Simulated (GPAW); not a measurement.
Run report: B2H3F, molecular dynamics (part 1 of 2)

- system: B2H3F
- method: WC/szp(dzp), scalar-relativistic datasets (GPAW 26.7.0)

The geometry comes from this level: GFN2-xTB.

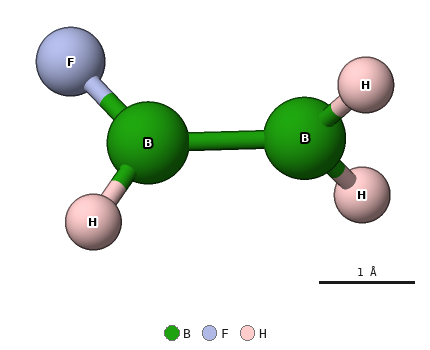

Figure 1. The input geometry (ball-and-stick view, seen at a tilt). Bond lengths as drawn: B–B 1.65 Å, B–F 1.32 Å and B–H 1.17 to 1.19 Å.

### Input (run.py)
```python
import numpy as np
from ase import Atoms, units
from ase.md.velocitydistribution import MaxwellBoltzmannDistribution, Stationary, ZeroRotation
from ase.md.verlet import VelocityVerlet
from ase.units import Bohr
from gpaw import GPAW, setup_paths
from gpaw.atom.configurations import parameters
from gpaw.atom.generator import Generator

# Atomic positions
positions_bohr = np.array(
              [[ -0.781704,   0.418820,  -1.333769],
               [  0.739110,  -0.385674,   1.261392],
               [  2.458704,   1.012402,   2.421646],
               [ -0.056087,  -0.133037,  -3.349710],
               [ -2.743448,   1.440897,  -1.281518],
               [  0.383425,  -2.353427,   2.281977]])
system = Atoms(["B", "B", "F", "H", "H", "H"], positions=positions_bohr * Bohr)
system.set_cell([16.0, 16.0, 16.0])
system.center()

# Generate the setups first
for symbol in ["B", "F", "H"]:
    Generator(symbol, xcname="WC", scalarrel=True, nofiles=True, txt=None).run(**parameters[symbol])
setup_paths.insert(0, ".")

# Calculator
calc = GPAW(mode="lcao",
            basis="szp(dzp)",
            h=0.22,
            xc="WC",
            nbands="150%",
            maxiter=60,
            symmetry="off",
            txt="gs.txt")
system.calc = calc

rng = np.random.default_rng(44)
MaxwellBoltzmannDistribution(system, temperature_K=300, rng=rng)
Stationary(system)
ZeroRotation(system)
dyn = VelocityVerlet(system, timestep=0.25 * units.fs, trajectory="md.traj", logfile="-")
dyn.run(50)
```

Launch command:
```bash
python3 run.py
```

### Log
```
DeprecationWarning: Use thermalize_momenta
Time[ps]      Etot[eV]     Epot[eV]     Ekin[eV]    T[K]
0.0000         -22.1778     -22.2899       0.1121   144.5
0.0003         -22.1779     -22.3112       0.1333   171.8
0.0005         -22.1781     -22.3442       0.1661   214.2
0.0007         -22.1782     -22.3862       0.2080   268.2
0.0010         -22.1784     -22.4344       0.2560   330.1
0.0013         -22.1786     -22.4855       0.3069   395.7
0.0015         -22.1788     -22.5361       0.3573   460.7
0.0018         -22.1789     -22.5833       0.4044   521.5
0.0020         -22.1790     -22.6250       0.4459   575.0
0.0022         -22.1791     -22.6589       0.4798   618.6
0.0025         -22.1793     -22.6834       0.5041   650.0
0.0028         -22.1792     -22.6972       0.5180   668.0
0.0030         -22.1791     -22.7008       0.5217   672.7
0.0032         -22.1791     -22.6946       0.5155   664.7
0.0035         -22.1790     -22.6792       0.5001   644.9
0.0037         -22.1789     -22.6558       0.4770   615.0
0.0040         -22.1787     -22.6269       0.4482   577.9
0.0043         -22.1787     -22.5941       0.4155   535.7
0.0045         -22.1786     -22.5585       0.3800   489.9
0.0047         -22.1784     -22.5216       0.3432   442.5
0.0050         -22.1784     -22.4850       0.3067   395.4
0.0052         -22.1783     -22.4500       0.2717   350.3
0.0055         -22.1782     -22.4178       0.2396   309.0
0.0057         -22.1781     -22.3899       0.2117   273.0
0.0060         -22.1781     -22.3673       0.1892   243.9
0.0063         -22.1781     -22.3507       0.1727   222.6
0.0065         -22.1781     -22.3406       0.1626   209.6
0.0067         -22.1781     -22.3372       0.1592   205.3
0.0070         -22.1781     -22.3407       0.1626   209.7
0.0072         -22.1781     -22.3509       0.1728   222.9
0.0075         -22.1781     -22.3678       0.1897   244.6
0.0077         -22.1781     -22.3910       0.2128   274.4
0.0080         -22.1782     -22.4200       0.2419   311.8
0.0082         -22.1782     -22.4543       0.2761   356.0
0.0085         -22.1783     -22.4932       0.3149   406.1
0.0087         -22.1783     -22.5356       0.3573   460.7
0.0090         -22.1784     -22.5805       0.4021   518.5
0.0092         -22.1785     -22.6268       0.4483   578.1
0.0095         -22.1786     -22.6732       0.4946   637.7
0.0097         -22.1787     -22.7183       0.5397   695.8
0.0100         -22.1788     -22.7608       0.5821   750.5
0.0102         -22.1789     -22.7993       0.6204   800.0
0.0105         -22.1790     -22.8323       0.6533   842.4
0.0107         -22.1791     -22.8581       0.6790   875.5
0.0110         -22.1792     -22.8751       0.6959   897.3
0.0112         -22.1793     -22.8819       0.7026   906.0
0.0115         -22.1793     -22.8776       0.6983   900.4
0.0118         -22.1793     -22.8617       0.6824   879.9
0.0120         -22.1793     -22.8344       0.6551   844.7
0.0122         -22.1792     -22.7965       0.6173   795.9
0.0125         -22.1791     -22.7494       0.5703   735.3
```

### Trajectory as extended XYZ (Å, eV, eV/Å), 51 frames, from step=0 to step=50
```
6
Properties=species:S:1:pos:R:3:forces:R:3 step=0 time_fs=0.0 energy=-22.28986 temperature=144.5
B     7.6617    8.4631    7.5398    0.6817  -0.1872   1.0674
B     8.4665    8.0374    8.9131    0.2541   0.7774  -0.3016
F     9.3764    8.7772    9.5270    1.6812   1.4765   0.5130
H     8.0457    8.1710    6.4730    1.0462  -0.7614  -2.6439
H     6.6236    9.0039    7.5674   -2.6498   1.3895   0.1454
H     8.2782    6.9961    9.4531   -0.7540  -2.6079   1.0385
6
Properties=species:S:1:pos:R:3:forces:R:3 step=1 time_fs=0.2 energy=-22.31117 temperature=171.8
B     7.6630    8.4626    7.5397    0.4871  -0.0836   1.1235
B     8.4673    8.0389    8.9137    0.1560   0.5766  -0.2947
F     9.3757    8.7766    9.5264    1.7605   1.5516   0.5757
H     8.0426    8.1729    6.4729    1.0688  -0.7804  -2.6991
H     6.6188    9.0055    7.5699   -2.4595   1.2998   0.1489
H     8.2776    6.9925    9.4555   -0.7336  -2.4807   0.9673
6
Properties=species:S:1:pos:R:3:forces:R:3 step=2 time_fs=0.5 energy=-22.34416 temperature=214.2
B     7.6644    8.4621    7.5398    0.2713   0.0260   1.1278
B     8.4681    8.0404    8.9143    0.0538   0.3415  -0.2683
F     9.3749    8.7760    9.5259    1.8377   1.6225   0.6377
H     8.0401    8.1743    6.4712    1.0684  -0.7840  -2.6994
H     6.6125    9.0079    7.5724   -2.2236   1.1904   0.1470
H     8.2765    6.9875    9.4584   -0.7027  -2.3114   0.8787
6
Properties=species:S:1:pos:R:3:forces:R:3 step=3 time_fs=0.8 energy=-22.38622 temperature=268.2
B     7.6657    8.4617    7.5399    0.0448   0.1355   1.0812
B     8.4690    8.0420    8.9149   -0.0525   0.0809  -0.2269
F     9.3743    8.7756    9.5253    1.9129   1.6897   0.6992
H     8.0383    8.1752    6.4679    1.0468  -0.7724  -2.6464
H     6.6049    9.0109    7.5750   -1.9603   1.0697   0.1520
H     8.2751    6.9812    9.4619   -0.6663  -2.1263   0.7903
6
Properties=species:S:1:pos:R:3:forces:R:3 step=4 time_fs=1.0 energy=-22.43445 temperature=330.1
B     7.6671    8.4612    7.5400   -0.1849   0.2413   0.9848
B     8.4698    8.0436    8.9154   -0.1611  -0.1983  -0.1734
F     9.3737    8.7751    9.5248    1.9864   1.7524   0.7600
H     8.0371    8.1756    6.4630    1.0037  -0.7442  -2.5460
H     6.5962    9.0146    7.5777   -1.6773   0.9444   0.1581
H     8.2732    6.9735    9.4658   -0.6203  -1.9172   0.6930
6
Properties=species:S:1:pos:R:3:forces:R:3 step=5 time_fs=1.2 energy=-22.48547 temperature=395.7
B     7.6685    8.4607    7.5403   -0.4114   0.3405   0.8429
B     8.4706    8.0452    8.9160   -0.2707  -0.4892  -0.1116
F     9.3732    8.7747    9.5243    2.0575   1.8103   0.8194
H     8.0365    8.1756    6.4566    0.9374  -0.6986  -2.4066
H     6.5864    9.0189    7.5806   -1.3940   0.8081   0.1535
H     8.2709    6.9647    9.4702   -0.5711  -1.6682   0.5704
6
Properties=species:S:1:pos:R:3:forces:R:3 step=6 time_fs=1.5 energy=-22.53606 temperature=460.7
B     7.6698    8.4603    7.5405   -0.6301   0.4309   0.6611
B     8.4714    8.0467    8.9166   -0.3797  -0.7849  -0.0451
F     9.3727    8.7744    9.5238    2.1259   1.8632   0.8773
H     8.0364    8.1752    6.4487    0.8544  -0.6418  -2.2381
H     6.5758    9.0237    7.5835   -1.1192   0.6613   0.1448
H     8.2683    6.9549    9.4749   -0.5277  -1.3998   0.4371
6
Properties=species:S:1:pos:R:3:forces:R:3 step=7 time_fs=1.8 energy=-22.58334 temperature=521.5
B     7.6711    8.4599    7.5408   -0.8369   0.5111   0.4463
B     8.4722    8.0482    8.9171   -0.4869  -1.0794   0.0227
F     9.3723    8.7741    9.5233    2.1910   1.9108   0.9332
H     8.0369    8.1744    6.4395    0.7667  -0.5770  -2.0444
H     6.5645    9.0288    7.5865   -0.8539   0.5069   0.1275
H     8.2654    6.9442    9.4798   -0.4847  -1.1277   0.3008
6
Properties=species:S:1:pos:R:3:forces:R:3 step=8 time_fs=2.0 energy=-22.62496 temperature=575.0
B     7.6724    8.4595    7.5412   -1.0292   0.5809   0.2066
B     8.4730    8.0497    8.9177   -0.5912  -1.3658   0.0890
F     9.3720    8.7739    9.5229    2.2522   1.9531   0.9866
H     8.0378    8.1732    6.4291    0.6795  -0.5076  -1.8150
H     6.5527    9.0343    7.5895   -0.6051   0.3549   0.1085
H     8.2622    6.9329    9.4850   -0.4332  -0.8596   0.1729
6
Properties=species:S:1:pos:R:3:forces:R:3 step=9 time_fs=2.2 energy=-22.65890 temperature=618.6
B     7.6736    8.4592    7.5415   -1.2050   0.6402  -0.0498
B     8.4737    8.0510    8.9183   -0.6918  -1.6396   0.1515
F     9.3717    8.7738    9.5225    2.3090   1.9897   1.0368
H     8.0392    8.1718    6.4176    0.5781  -0.4316  -1.5371
H     6.5406    9.0399    7.5927   -0.3780   0.2151   0.0964
H     8.2587    6.9211    9.4902   -0.3686  -0.5823   0.0536
6
Properties=species:S:1:pos:R:3:forces:R:3 step=10 time_fs=2.5 energy=-22.68338 temperature=650.0
B     7.6747    8.4588    7.5419   -1.3639   0.6897  -0.3152
B     8.4744    8.0523    8.9188   -0.7875  -1.8971   0.2093
F     9.3715    8.7737    9.5221    2.3609   2.0207   1.0832
H     8.0408    8.1700    6.4052    0.4638  -0.3526  -1.2248
H     6.5282    9.0457    7.5958   -0.1392   0.0695   0.0708
H     8.2550    6.9089    9.4955   -0.3108  -0.3389  -0.0641
6
Properties=species:S:1:pos:R:3:forces:R:3 step=11 time_fs=2.8 energy=-22.69721 temperature=668.0
B     7.6758    8.4586    7.5422   -1.5071   0.7303  -0.5820
B     8.4751    8.0535    8.9194   -0.8770  -2.1353   0.2625
F     9.3714    8.7737    9.5218    2.4076   2.0460   1.1257
H     8.0428    8.1681    6.3920    0.3596  -0.2753  -0.9160
H     6.5158    9.0515    7.5991    0.1236  -0.0687   0.0304
H     8.2512    6.8965    9.5007   -0.2679  -0.1497  -0.1852
6
Properties=species:S:1:pos:R:3:forces:R:3 step=12 time_fs=3.0 energy=-22.70081 temperature=672.7
B     7.6768    8.4583    7.5425   -1.6334   0.7623  -0.8430
B     8.4757    8.0545    8.9200   -0.9592  -2.3523   0.3095
F     9.3714    8.7737    9.5215    2.4478   2.0651   1.1632
H     8.0450    8.1660    6.3783    0.2607  -0.2004  -0.6181
H     6.5034    9.0573    7.6023    0.3536  -0.1881   0.0124
H     8.2471    6.8841    9.5058   -0.2274   0.0226  -0.2944
6
Properties=species:S:1:pos:R:3:forces:R:3 step=13 time_fs=3.2 energy=-22.69462 temperature=664.7
B     7.6776    8.4581    7.5427   -1.7445   0.7868  -1.0932
B     8.4762    8.0554    8.9206   -1.0333  -2.5473   0.3508
F     9.3714    8.7739    9.5212    2.4815   2.0777   1.1959
H     8.0473    8.1638    6.3642    0.1750  -0.1265  -0.3098
H     6.4912    9.0630    7.6056    0.5652  -0.2957  -0.0098
H     8.2430    6.8716    9.5108   -0.1796   0.1878  -0.3939
6
Properties=species:S:1:pos:R:3:forces:R:3 step=14 time_fs=3.5 energy=-22.67918 temperature=644.9
B     7.6784    8.4580    7.5429   -1.8412   0.8050  -1.3280
B     8.4767    8.0562    8.9213   -1.0992  -2.7206   0.3861
F     9.3715    8.7740    9.5210    2.5081   2.0836   1.2235
H     8.0497    8.1615    6.3500    0.0906  -0.0549  -0.0207
H     6.4794    9.0685    7.6088    0.7701  -0.4026  -0.0255
H     8.2387    6.8593    9.5155   -0.1349   0.3641  -0.4826
6
Properties=species:S:1:pos:R:3:forces:R:3 step=15 time_fs=3.8 energy=-22.65583 temperature=615.0
B     7.6791    8.4579    7.5430   -1.9241   0.8176  -1.5448
B     8.4771    8.0568    8.9219   -1.1568  -2.8721   0.4157
F     9.3717    8.7743    9.5209    2.5274   2.0826   1.2456
H     8.0522    8.1592    6.3357    0.0080   0.0137   0.1785
H     6.4680    9.0738    7.6121    0.9546  -0.5069  -0.0460
H     8.2343    6.8471    9.5199   -0.0975   0.5413  -0.5504
6
Properties=species:S:1:pos:R:3:forces:R:3 step=16 time_fs=4.0 energy=-22.62691 temperature=577.9
B     7.6797    8.4578    7.5430   -1.9935   0.8251  -1.7421
B     8.4775    8.0573    8.9226   -1.2058  -3.0020   0.4402
F     9.3720    8.7746    9.5207    2.5391   2.0746   1.2620
H     8.0547    8.1569    6.3215   -0.0735   0.0705   0.3461
H     6.4572    9.0787    7.6153    1.0913  -0.5873  -0.0693
H     8.2299    6.8353    9.5240   -0.0718   0.7219  -0.6112
6
Properties=species:S:1:pos:R:3:forces:R:3 step=17 time_fs=4.2 energy=-22.59414 temperature=535.7
B     7.6802    8.4578    7.5429   -2.0500   0.8276  -1.9195
B     8.4778    8.0576    8.9233   -1.2459  -3.1106   0.4602
F     9.3724    8.7750    9.5206    2.5430   2.0597   1.2726
H     8.0572    8.1546    6.3076   -0.1452   0.1269   0.5481
H     6.4471    9.0834    7.6185    1.1859  -0.6463  -0.0913
H     8.2255    6.8239    9.5277   -0.0510   0.8864  -0.6636
6
Properties=species:S:1:pos:R:3:forces:R:3 step=18 time_fs=4.5 energy=-22.55853 temperature=489.9
B     7.6805    8.4579    7.5428   -2.0946   0.8258  -2.0762
B     8.4780    8.0577    8.9240   -1.2771  -3.1983   0.4762
F     9.3728    8.7754    9.5206    2.5387   2.0377   1.2772
H     8.0595    8.1524    6.2939   -0.2078   0.1656   0.7608
H     6.4376    9.0876    7.6216    1.2747  -0.7032  -0.1120
H     8.2210    6.8131    9.5310   -0.0305   1.0242  -0.7109
6
Properties=species:S:1:pos:R:3:forces:R:3 step=19 time_fs=4.8 energy=-22.52160 temperature=442.5
B     7.6807    8.4579    7.5425   -2.1285   0.8205  -2.2116
B     8.4782    8.0576    8.9248   -1.2995  -3.2660   0.4886
F     9.3733    8.7759    9.5205    2.5258   2.0085   1.2759
H     8.0618    8.1503    6.2808   -0.2607   0.2063   0.9522
H     6.4290    9.0914    7.6246    1.3541  -0.7550  -0.1358
H     8.2165    6.8029    9.5339   -0.0077   1.1244  -0.7468
6
Properties=species:S:1:pos:R:3:forces:R:3 step=20 time_fs=5.0 energy=-22.48503 temperature=395.4
B     7.6809    8.4581    7.5420   -2.1523   0.8124  -2.3261
B     8.4783    8.0574    8.9256   -1.3131  -3.3145   0.4976
F     9.3739    8.7765    9.5206    2.5045   1.9721   1.2687
H     8.0639    8.1484    6.2682   -0.3162   0.2533   1.1253
H     6.4211    9.0947    7.6276    1.4287  -0.7956  -0.1554
H     8.2120    6.7933    9.5364    0.0143   1.2069  -0.7759
6
Properties=species:S:1:pos:R:3:forces:R:3 step=21 time_fs=5.2 energy=-22.45001 temperature=350.3
B     7.6809    8.4582    7.5415   -2.1666   0.8016  -2.4200
B     8.4783    8.0570    8.9264   -1.3181  -3.3448   0.5038
F     9.3746    8.7771    9.5206    2.4748   1.9280   1.2559
H     8.0658    8.1466    6.2562   -0.3689   0.3066   1.2997
H     6.4141    9.0976    7.6305    1.4993  -0.8262  -0.1712
H     8.2075    6.7845    9.5384    0.0363   1.2680  -0.7961
6
Properties=species:S:1:pos:R:3:forces:R:3 step=22 time_fs=5.5 energy=-22.41781 temperature=309.0
B     7.6807    8.4585    7.5408   -2.1715   0.7880  -2.4935
B     8.4782    8.0564    8.9272   -1.3147  -3.3580   0.5078
F     9.3754    8.7778    9.5207    2.4365   1.8763   1.2376
H     8.0674    8.1449    6.2451   -0.4190   0.3439   1.4386
H     6.4080    9.1000    7.6332    1.5592  -0.8504  -0.1818
H     8.2030    6.7764    9.5399    0.0572   1.3202  -0.8154
6
Properties=species:S:1:pos:R:3:forces:R:3 step=23 time_fs=5.8 energy=-22.38988 temperature=273.0
B     7.6805    8.4587    7.5400   -2.1680   0.7726  -2.5493
B     8.4781    8.0556    8.9281   -1.3033  -3.3550   0.5094
F     9.3762    8.7786    9.5209    2.3906   1.8174   1.2137
H     8.0689    8.1435    6.2348   -0.4524   0.3661   1.5279
H     6.4028    9.1018    7.6359    1.6127  -0.8672  -0.1921
H     8.1985    6.7691    9.5409    0.0779   1.3614  -0.8303
6
Properties=species:S:1:pos:R:3:forces:R:3 step=24 time_fs=6.0 energy=-22.36728 temperature=243.9
B     7.6801    8.4590    7.5390   -2.1557   0.7549  -2.5872
B     8.4779    8.0546    8.9290   -1.2841  -3.3367   0.5093
F     9.3771    8.7794    9.5210    2.3375   1.7512   1.1848
H     8.0700    8.1423    6.2254   -0.4789   0.3828   1.5916
H     6.3986    9.1032    7.6384    1.6587  -0.8777  -0.2041
H     8.1941    6.7627    9.5415    0.0996   1.3957  -0.8391
```

The GPAW run behind this (6 atoms in its input) needed 3.7 min (wall time) on one thread of AMD EPYC 9R45 (Zen 5). The host was shared, so the time is rough.
